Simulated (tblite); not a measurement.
# Geometry relaxation, with input and output: C2H8Al2 (part 1 of 2)

- system: C2H8Al2, SMILES C[CH2][AlH][AlH2]
- method: IPEA1-xTB, R-SCC (tblite 0.8.0)

The run did not end well. The geometry comes from this level: GFN2-xTB.

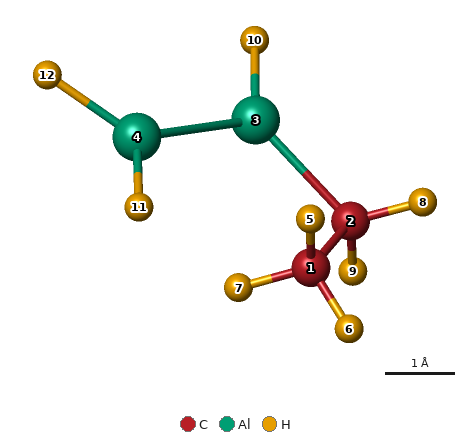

Figure 1. The input geometry (ball-and-stick view, seen at a tilt; atoms are numbered from 1 in the order of the input). Sticks mark near contacts. Bond lengths as drawn: Al–Al 2.54 Å, Al–C 2.01 Å, Al–H 1.58 to 1.59 Å, C–C 1.54 Å and C–H 1.09 to 1.10 Å.

The input (script.py):
```python
import json
import numpy as np
from ase import Atoms
from ase.units import Bohr
from tblite.ase import TBLite
from ase.units import Hartree
from ase.units import Debye
from ase.optimize import MDMin

system = Atoms(["C", "C", "Al", "Al", "H", "H", "H", "H", "H", "H", "H", "H"], positions=Bohr * np.array([
    [-1.692363, 1.673050, 0.306967],
    [0.814737, 2.393414, 1.595439],
    [2.694787, -0.727563, 0.490611],
    [-0.139802, -3.696588, -2.015204],
    [-1.409377, 1.439820, -1.743594],
    [-3.185303, 3.058371, 0.602105],
    [-2.364765, -0.173080, 1.011344],
    [1.444639, 4.234385, 0.878590],
    [0.480331, 2.681314, 3.622851],
    [5.573237, -1.269235, 1.113049],
    [-2.912333, -3.172000, -2.976262],
    [0.696251, -6.441887, -2.885895],
]))
start = system.get_positions()

system.calc = TBLite(method="IPEA1-xTB", verbosity=0)
opt = MDMin(system, trajectory="opt.traj", logfile="-")
done = opt.run(fmax=0.02, steps=300)
print("converged:", done, "after", opt.nsteps, "steps")
print(f"E: {system.get_potential_energy() / Hartree:.6f} Eh")
print(f"Dipole: {np.linalg.norm(system.get_dipole_moment()) / Debye:.4f} D")
print("Charges:", np.round(system.get_charges(), 4))
print("Final positions (angstrom):")
for a in system:
    print(f"{a.symbol:<2} {a.x:12.6f} {a.y:12.6f} {a.z:12.6f}")
print(f"largest displacement {np.linalg.norm(system.positions - start, axis=1).max():.4f} angstrom")
json.dump(dict(energy=system.get_potential_energy(), forces=system.get_forces().tolist(), dipole=system.get_dipole_moment().tolist(), charges=system.get_charges().tolist(),
               symbols=system.get_chemical_symbols(), start=start.tolist(), final=system.positions.tolist(), success=bool(done)), open("results.json", "w"))
```

Machine: 1 thread of Arm Neoverse V1, 24 GiB of memory available, shared host.

Launched with:
```bash
python script.py
```

What the program printed:
```
Step     Time          Energy          fmax
MDMin:    0 19:00:27     -322.238851        1.266327
MDMin:    1 19:00:27     -322.306435        0.911997
MDMin:    2 19:00:27     -322.349482        1.801713
MDMin:    3 19:00:27     -322.291979        3.628011
MDMin:    4 19:00:27     -322.104689        5.497854
MDMin:    5 19:00:27     -322.206576        5.299634
MDMin:    6 19:00:27     -322.188471        4.871295
MDMin:    7 19:00:27     -322.320002        3.771256
MDMin:    8 19:00:27     -322.316321        3.639675
MDMin:    9 19:00:27     -322.370972        3.028914
MDMin:   10 19:00:27     -322.367821        3.037585
MDMin:   11 19:00:27     -322.400893        2.579748
MDMin:   12 19:00:27     -322.399664        2.641178
MDMin:   13 19:00:27     -322.422709        2.258958
MDMin:   14 19:00:27     -322.422951        2.345924
MDMin:   15 19:00:27     -322.438601        2.066557
MDMin:   16 19:00:27     -322.437448        2.219202
MDMin:   17 19:00:27     -322.448662        2.040340
MDMin:   18 19:00:27     -322.444056        2.275756
MDMin:   19 19:00:27     -322.454121        2.149330
MDMin:   20 19:00:27     -322.447781        2.384516
MDMin:   21 19:00:27     -322.460457        2.206415
MDMin:   22 19:00:27     -322.456913        2.348652
MDMin:   23 19:00:27     -322.471962        2.075521
MDMin:   24 19:00:27     -322.472059        2.147163
MDMin:   25 19:00:27     -322.485085        1.860786
MDMin:   26 19:00:27     -322.486030        1.943191
MDMin:   27 19:00:27     -322.495278        1.724841
MDMin:   28 19:00:27     -322.494566        1.877845
MDMin:   29 19:00:27     -322.501135        1.743184
MDMin:   30 19:00:27     -322.497999        1.958444
MDMin:   31 19:00:27     -322.504217        1.854683
MDMin:   32 19:00:27     -322.500272        2.057421
MDMin:   33 19:00:27     -322.508558        1.902533
MDMin:   34 19:00:27     -322.506812        2.024054
MDMin:   35 19:00:27     -322.516898        1.789042
MDMin:   36 19:00:27     -322.517566        1.853996
MDMin:   37 19:00:27     -322.526465        1.606031
MDMin:   38 19:00:27     -322.527621        1.679202
MDMin:   39 19:00:27     -322.534022        1.484129
MDMin:   40 19:00:27     -322.534110        1.610874
MDMin:   41 19:00:27     -322.538597        1.483628
MDMin:   42 19:00:27     -322.537032        1.665208
MDMin:   43 19:00:27     -322.540933        1.573283
MDMin:   44 19:00:27     -322.538559        1.757282
MDMin:   45 19:00:27     -322.543559        1.637416
MDMin:   46 19:00:27     -322.542260        1.765847
MDMin:   47 19:00:27     -322.548794        1.582280
MDMin:   48 19:00:27     -322.549540        1.643777
MDMin:   49 19:00:27     -322.556097        1.422086
MDMin:   50 19:00:27     -322.557250        1.486248
MDMin:   51 19:00:27     -322.562072        1.304131
MDMin:   52 19:00:27     -322.562685        1.402710
MDMin:   53 19:00:27     -322.566093        1.273308
MDMin:   54 19:00:27     -322.565583        1.420826
MDMin:   55 19:00:27     -322.568224        1.332449
MDMin:   56 19:00:27     -322.566901        1.497896
MDMin:   57 19:00:27     -322.569895        1.404514
MDMin:   58 19:00:27     -322.568872        1.539487
MDMin:   59 19:00:27     -322.572962        1.401393
MDMin:   60 19:00:27     -322.573225        1.481043
MDMin:   61 19:00:28     -322.577909        1.298638
MDMin:   62 19:00:28     -322.578963        1.353864
MDMin:   63 19:00:28     -322.582954        1.175683
MDMin:   64 19:00:28     -322.583997        1.241213
MDMin:   65 19:00:28     -322.586924        1.098658
MDMin:   66 19:00:28     -322.587222        1.207618
MDMin:   67 19:00:28     -322.589204        1.114396
MDMin:   68 19:00:28     -322.588631        1.260800
MDMin:   69 19:00:28     -322.590336        1.189752
MDMin:   70 19:00:28     -322.589440        1.334398
MDMin:   71 19:00:28     -322.591735        1.241534
MDMin:   72 19:00:28     -322.591459        1.345492
MDMin:   73 19:00:28     -322.594634        1.206691
MDMin:   74 19:00:28     -322.595404        1.262464
MDMin:   75 19:00:28     -322.598791        1.092688
MDMin:   76 19:00:28     -322.599805        1.144008
MDMin:   77 19:00:28     -322.602421        0.995882
MDMin:   78 19:00:28     -322.603148        1.069273
MDMin:   79 19:00:28     -322.604981        0.959279
MDMin:   80 19:00:28     -322.605066        1.071445
MDMin:   81 19:00:28     -322.606343        0.997957
MDMin:   82 19:00:28     -322.605894        1.131473
MDMin:   83 19:00:28     -322.607181        1.063585
MDMin:   84 19:00:28     -322.606751        1.182624
MDMin:   85 19:00:28     -322.608604        1.086759
MDMin:   86 19:00:28     -322.608805        1.166203
MDMin:   87 19:00:28     -322.611218        1.032662
MDMin:   88 19:00:28     -322.612087        1.077584
MDMin:   89 19:00:28     -322.614469        0.928076
MDMin:   90 19:00:28     -322.615376        0.975698
MDMin:   91 19:00:28     -322.617145        0.851089
MDMin:   92 19:00:28     -322.617647        0.929230
MDMin:   93 19:00:28     -322.618792        0.844842
MDMin:   94 19:00:28     -322.618734        0.958607
MDMin:   95 19:00:28     -322.619539        0.901674
MDMin:   96 19:00:28     -322.619157        1.025177
MDMin:   97 19:00:28     -322.620144        0.961513
MDMin:   98 19:00:28     -322.619981        1.060723
MDMin:   99 19:00:28     -322.621527        0.963573
MDMin:  100 19:00:28     -322.621981        1.022891
MDMin:  101 19:00:28     -322.623906        0.892880
MDMin:  102 19:00:28     -322.624700        0.933362
MDMin:  103 19:00:28     -322.626404        0.803433
MDMin:  104 19:00:28     -322.627148        0.850305
MDMin:  105 19:00:28     -322.628390        0.744780
MDMin:  106 19:00:28     -322.628745        0.823302
MDMin:  107 19:00:28     -322.629515        0.754663
MDMin:  108 19:00:28     -322.629434        0.862827
MDMin:  109 19:00:28     -322.629996        0.813743
MDMin:  110 19:00:28     -322.629735        0.924388
MDMin:  111 19:00:28     -322.630517        0.863154
MDMin:  112 19:00:28     -322.630526        0.947143
MDMin:  113 19:00:28     -322.631774        0.853368
MDMin:  114 19:00:28     -322.632288        0.901590
MDMin:  115 19:00:28     -322.633787        0.780940
MDMin:  116 19:00:28     -322.634478        0.818234
MDMin:  117 19:00:28     -322.635736        0.704200
MDMin:  118 19:00:28     -322.636314        0.752296
MDMin:  119 19:00:28     -322.637200        0.663399
MDMin:  120 19:00:28     -322.637446        0.741036
MDMin:  121 19:00:28     -322.637985        0.683507
MDMin:  122 19:00:28     -322.637913        0.783772
MDMin:  123 19:00:28     -322.638341        0.738406
MDMin:  124 19:00:28     -322.638199        0.835429
MDMin:  125 19:00:28     -322.638850        0.774852
MDMin:  126 19:00:28     -322.638978        0.845450
MDMin:  127 19:00:28     -322.639991        0.755604
MDMin:  128 19:00:28     -322.640500        0.796264
MDMin:  129 19:00:28     -322.641659        0.686287
MDMin:  130 19:00:28     -322.642253        0.720860
MDMin:  131 19:00:28     -322.643192        0.620749
MDMin:  132 19:00:28     -322.643635        0.670195
MDMin:  133 19:00:28     -322.644265        0.595911
MDMin:  134 19:00:28     -322.644424        0.672712
MDMin:  135 19:00:28     -322.644802        0.624540
MDMin:  136 19:00:28     -322.644735        0.717529
MDMin:  137 19:00:28     -322.645076        0.674903
MDMin:  138 19:00:28     -322.645018        0.759633
MDMin:  139 19:00:28     -322.645581        0.699158
MDMin:  140 19:00:28     -322.645787        0.757752
MDMin:  141 19:00:28     -322.646630        0.670997
MDMin:  142 19:00:28     -322.647116        0.704971
MDMin:  143 19:00:28     -322.648026        0.604306
MDMin:  144 19:00:28     -322.648534        0.636526
MDMin:  145 19:00:28     -322.649238        0.548765
MDMin:  146 19:00:28     -322.649570        0.599821
MDMin:  147 19:00:28     -322.650010        0.538839
MDMin:  148 19:00:28     -322.650096        0.615472
MDMin:  149 19:00:28     -322.650352        0.575917
MDMin:  150 19:00:28     -322.650283        0.662771
MDMin:  151 19:00:28     -322.650561        0.622504
MDMin:  152 19:00:28     -322.650564        0.696183
MDMin:  153 19:00:28     -322.651068        0.635247
MDMin:  154 19:00:28     -322.651326        0.682647
MDMin:  155 19:00:28     -322.652049        0.597843
MDMin:  156 19:00:28     -322.652508        0.625432
MDMin:  157 19:00:28     -322.653224        0.533810
MDMin:  158 19:00:28     -322.653652        0.564418
MDMin:  159 19:00:28     -322.654182        0.487897
MDMin:  160 19:00:28     -322.654424        0.540624
MDMin:  161 19:00:28     -322.654726        0.491325
MDMin:  162 19:00:28     -322.654755        0.567522
MDMin:  163 19:00:28     -322.654925        0.535060
MDMin:  164 19:00:28     -322.654857        0.615935
MDMin:  165 19:00:28     -322.655095        0.577217
MDMin:  166 19:00:28     -322.655143        0.640750
MDMin:  167 19:00:28     -322.655604        0.579180
MDMin:  168 19:00:28     -322.655893        0.616695
MDMin:  169 19:00:28     -322.656520        0.533776
MDMin:  170 19:00:28     -322.656914        0.559585
MDMin:  171 19:00:28     -322.657480        0.476879
MDMin:  172 19:00:28     -322.657822        0.508393
MDMin:  173 19:00:28     -322.658221        0.442653
MDMin:  174 19:00:28     -322.658394        0.496067
MDMin:  175 19:00:28     -322.658612        0.454734
MDMin:  176 19:00:28     -322.658620        0.527219
MDMin:  177 19:00:28     -322.658753        0.497483
MDMin:  178 19:00:28     -322.658715        0.570041
MDMin:  179 19:00:28     -322.658935        0.530844
MDMin:  180 19:00:28     -322.659025        0.584948
MDMin:  181 19:00:28     -322.659436        0.523950
MDMin:  182 19:00:28     -322.659722        0.555108
MDMin:  183 19:00:28     -322.660243        0.477114
MDMin:  184 19:00:28     -322.660580        0.501398
MDMin:  185 19:00:29     -322.661022        0.427903
MDMin:  186 19:00:29     -322.661286        0.461444
MDMin:  187 19:00:29     -322.661581        0.406075
MDMin:  188 19:00:29     -322.661698        0.460281
MDMin:  189 19:00:29     -322.661854        0.425529
MDMin:  190 19:00:29     -322.661852        0.493695
MDMin:  191 19:00:29     -322.661966        0.465072
MDMin:  192 19:00:29     -322.661960        0.528910
MDMin:  193 19:00:29     -322.662175        0.488216
MDMin:  194 19:00:29     -322.662300        0.533287
MDMin:  195 19:00:29     -322.662670        0.472722
MDMin:  196 19:00:29     -322.662942        0.498732
MDMin:  197 19:00:29     -322.663372        0.426139
MDMin:  198 19:00:29     -322.663660        0.449139
MDMin:  199 19:00:29     -322.664003        0.384238
MDMin:  200 19:00:29     -322.664201        0.420185
MDMin:  201 19:00:29     -322.664412        0.374709
MDMin:  202 19:00:29     -322.664481        0.430133
MDMin:  203 19:00:29     -322.664587        0.401536
MDMin:  204 19:00:29     -322.664575        0.465853
MDMin:  205 19:00:29     -322.664677        0.437966
MDMin:  206 19:00:29     -322.664699        0.493552
MDMin:  207 19:00:29     -322.664913        0.450924
MDMin:  208 19:00:29     -322.665066        0.487312
MDMin:  209 19:00:29     -322.665404        0.426616
MDMin:  210 19:00:29     -322.665663        0.447742
MDMin:  211 19:00:29     -322.666016        0.380644
MDMin:  212 19:00:29     -322.666259        0.402983
MDMin:  213 19:00:29     -322.666523        0.346325
MDMin:  214 19:00:29     -322.666666        0.384892
MDMin:  215 19:00:29     -322.666810        0.348501
MDMin:  216 19:00:29     -322.666842        0.404932
MDMin:  217 19:00:29     -322.666910        0.381503
MDMin:  218 19:00:29     -322.666892        0.441858
MDMin:  219 19:00:29     -322.666989        0.414082
MDMin:  220 19:00:29     -322.667035        0.461762
MDMin:  221 19:00:29     -322.667250        0.417041
MDMin:  222 19:00:29     -322.667423        0.445468
MDMin:  223 19:00:29     -322.667733        0.384727
MDMin:  224 19:00:29     -322.667963        0.403661
MDMin:  225 19:00:29     -322.668251        0.342249
MDMin:  226 19:00:29     -322.668446        0.365982
MDMin:  227 19:00:29     -322.668645        0.317828
MDMin:  228 19:00:29     -322.668744        0.358682
MDMin:  229 19:00:29     -322.668843        0.329177
MDMin:  230 19:00:29     -322.668854        0.384366
MDMin:  231 19:00:29     -322.668907        0.363086
MDMin:  232 19:00:29     -322.668899        0.417578
MDMin:  233 19:00:29     -322.669002        0.388296
MDMin:  234 19:00:29     -322.669073        0.428185
MDMin:  235 19:00:29     -322.669283        0.382006
MDMin:  236 19:00:29     -322.669460        0.404664
MDMin:  237 19:00:29     -322.669731        0.346030
MDMin:  238 19:00:29     -322.669929        0.364162
MDMin:  239 19:00:29     -322.670156        0.309723
MDMin:  240 19:00:29     -322.670304        0.336240
MDMin:  241 19:00:29     -322.670448        0.296531
MDMin:  242 19:00:29     -322.670512        0.339274
MDMin:  243 19:00:29     -322.670581        0.314892
MDMin:  244 19:00:29     -322.670582        0.367264
MDMin:  245 19:00:29     -322.670633        0.346019
MDMin:  246 19:00:29     -322.670645        0.393503
MDMin:  247 19:00:29     -322.670758        0.361685
MDMin:  248 19:00:29     -322.670851        0.394077
MDMin:  249 19:00:29     -322.671052        0.346967
MDMin:  250 19:00:29     -322.671223        0.365559
MDMin:  251 19:00:29     -322.671451        0.310617
MDMin:  252 19:00:29     -322.671621        0.328071
MDMin:  253 19:00:29     -322.671798        0.280215
MDMin:  254 19:00:29     -322.671907        0.309669
MDMin:  255 19:00:29     -322.672006        0.278029
MDMin:  256 19:00:29     -322.672039        0.322795
MDMin:  257 19:00:29     -322.672082        0.303209
MDMin:  258 19:00:29     -322.672076        0.353021
MDMin:  259 19:00:29     -322.672126        0.331647
MDMin:  260 19:00:29     -322.672155        0.372491
MDMin:  261 19:00:29     -322.672278        0.337999
MDMin:  262 19:00:29     -322.672390        0.363199
MDMin:  263 19:00:29     -322.672583        0.314912
```

Timing: the tblite run behind this (12 atoms in its input) lasted 3.3 s of wall time on one thread of Arm Neoverse V1. The machine was shared, so the time is rough.
